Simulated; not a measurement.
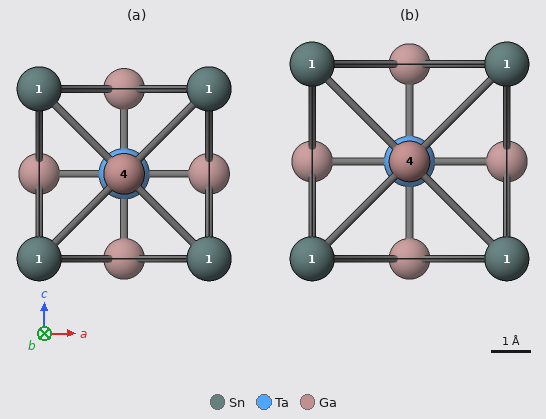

The structure of crystalline TaGa3Sn (a generated structure, set up in Pm-3m) before (left) and after (right) a relaxation, at one scale.

The picture is a ball-and-stick view of the cell of the calculation, seen along the b axis.

The start is a swapped structure.

All numbers below come from DFT, PAW plane waves, r2SCAN.

Input
```yaml
crystal:
  lattice:
    - [4.380732, 0.0, 0.0]
    - [0.0, 4.380732, 0.0]
    - [0.0, 0.0, 4.380732]
  atoms:
    - { symbol: Sn, position: [0.0, 0.0, 0.0] }
    - { symbol: Ta, position: [0.5, 0.5, 0.5] }
    - { symbol: Ga, position: [0.0, 0.5, 0.5] }
    - { symbol: Ga, position: [0.5, 0.0, 0.5] }
    - { symbol: Ga, position: [0.5, 0.5, 0.0] }
  symmetry: { tolerance: 0.0003 }
kpoints:
  mp_grid: { grid: [8, 8, 8], shift: [0, 0, 0] }
magnetization:
  spin_polarized: false
scf:
  occupations: { method: fermi_dirac }
  lower_state_search: "off"
hamiltonian:
  pseudopotentials: { kind: paw }
  xc: r2scan
basis:
  ecutwfc: 500
  fft_grid_basis: typed
relax:
  max_steps: 80
  cell: { p_target: 0.0 }
  f_tol: 0.03
output:
  forces: true
  stress: true
  eigenvalues: true
  bader: true
  populations: true
  elf: true
  write_potential: true
  volumetric_format: npy
  dos:
    e_range: [-12, 8]
    de: 0.05
    projected: { site_lists: { Ga: [Ga], Sn: [Sn], Ta: [Ta] } }
  write_density: true
checkpoint:
  read: saved_state
```

Command:
```bash
dft run input.yaml --threads 2 --pin off --max-ram 3584MiB --backend cpu --events-out ev --progress --plain --runs-dir out
```

### Describe what moved and what it gained.

The atoms keep their places relative to the cell (all moves are under 0.005 Å). The volume changes by +50.4 %, with a = b = c 4.381 → 5.019 Å (+14.6 %). Near-neighbour distances that change, for instance: Sn1–Ga3 3.098 → 3.549 Å, Ta2–Ga3 2.190 → 2.510 Å. The space group stays Pm-3m (No. 221). After 5 accepted moves (6 points after the start) the energy has fallen by 5.369 eV per cell of the calculation. All forces vanish by symmetry, so only the cell relaxes. Pressure: 56.97 GPa at the start and 0.03 GPa at the end. At 1 point the geometry stayed and the basis and grid were re-selected for the new cell (energy shift of 20.9 meV per cell of the calculation at most each time).

The run behind this (5 atoms in its input) needed 1.7 min (wall time) on 2 threads of Arm Neoverse V2. The host was shared with other jobs. The program was a development build.
